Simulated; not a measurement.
# The band structure of ScCl₃ bilayer

ScCl₃ bilayer; a = 6.378 Å in the plane. The plot shows bands computed with r²SCAN (a plane-wave cutoff of 500 eV and 12 × 12 × 1 k-points). Zero is the top of the valence band.

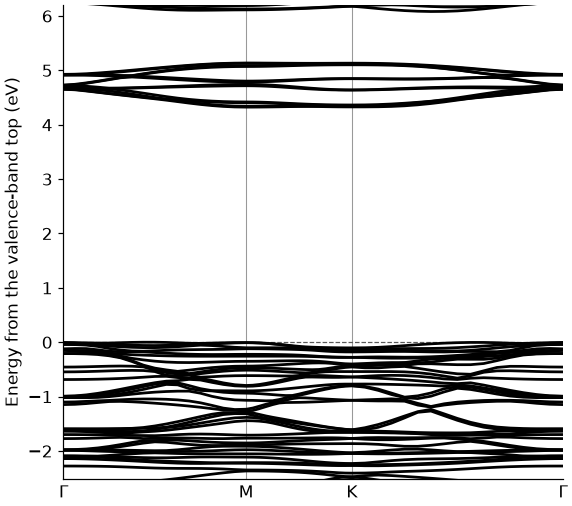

On the lines shown, the highest filled state is between Γ and M (about 44 % of the way from Γ), the lowest empty one at M. The gap is 4.32 eV, only 7 meV less than the smallest vertical one. Another maximum, between Γ and K (about 44 % of the way from Γ), lies only 4 meV lower.

```
point  highest filled (eV)  lowest empty (eV)  difference (eV)
    Γ                −0.01               4.65             4.66
    M                −0.01               4.32             4.33
    K                −0.10               4.33             4.43
```

Measured cost: 4.4 min on 4 threads of Arm Neoverse V1, shared host (SCF, bands and DOS, r2SCAN-D4, ScCl3, 16 atoms, k-mesh 12×12×1, cutoff 500 eV).
